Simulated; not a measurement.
# Settings and their price: generalised stacking fault on (112) of a Nb-Li solid solution (54 atoms)

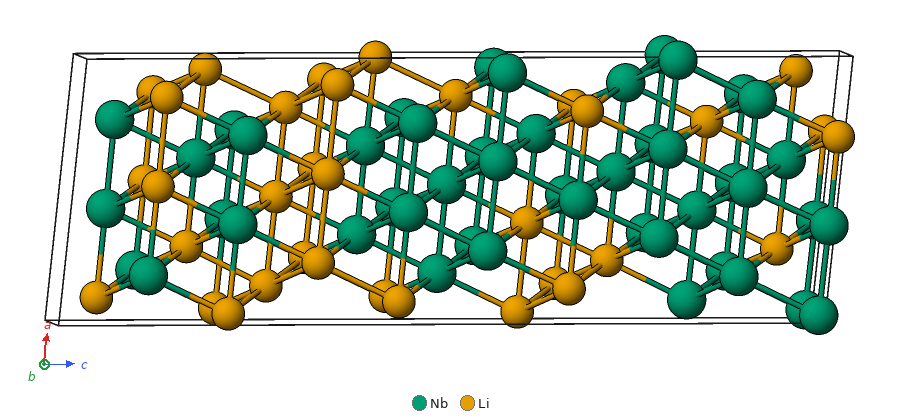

The cell (niobium teal, lithium orange). Some periodic images of atoms are drawn too.

The cell holds 54 atoms: 30 Nb and 24 Li. Cell: a = 8.820 Å, b = 4.801 Å, c = 25.291 Å, α = 90.0°, β = 83.9°, γ = 90.0°. It derives from Nb and Li. Bcc Nb lattice (a = 3.3949 Å, the value set for the mixture), cell with z along [112], 3 x 1 x 3 periods; the third cell vector is tilted by 0.917 of 1/2<111> (its sense, twinning or antitwinning, isn't checked) and lengthened by 0.2 Å, so the cell holds one fault; displaced by a Gaussian of 0.01 Å; 24 of 54 Nb sites given to Li at random (lattice constant by Vegard's rule between Nb and Li).

Geometry: as built.

Reference run: Kohn-Sham DFT, PBE, PAW (set soft_2), plane waves, cutoff 420 eV, k-mesh 2×4×1, methfessel-paxton smearing of 0.15 eV.

```
r.m.s. force component                           : 0.4873 eV/Å
pressure                                         : -10.49 GPa
spacing of highest filled and lowest empty level : 0.0072 eV
SCF cycles                                       : 9
time                                             : 1.8 min on 4 threads of Arm Neoverse V1, shared host
```

Variants, in no order:
A. support functions medium
B. cutoff 350 eV
C. functional RPBE
D. functional BLYP
E. Γ point alone

Q: Order the variants from the smallest to the largest r.m.s. change of the forces.

B, A, C, D, E.

| variant | Δ force, r.m.s. (meV/Å) | share of r.m.s. force (%) |
| --- | --- | --- |
| B. cutoff 350 eV | 0.302 | 0.0621 |
| A. support functions medium | 1.03 | 0.212 |
| C. functional RPBE | 22.4 | 4.59 |
| D. functional BLYP | 79.1 | 16.2 |
| E. Γ point alone | 630 | 129 |

The cell is under 6 Å thick along one periodic direction, so every atom has periodic images of itself close by, which move with it and show among its neighbours and in g(r).

[Logs are printed without paths, hosts, clocks, repeated set-up lines and the standing remarks that a program may print on its own settings, such as how far it seeks lower states.]

[Hosts, paths, dates, database ids (printed as entryN), source tags and the programs' standing remarks are cut or masked in the printed files.]
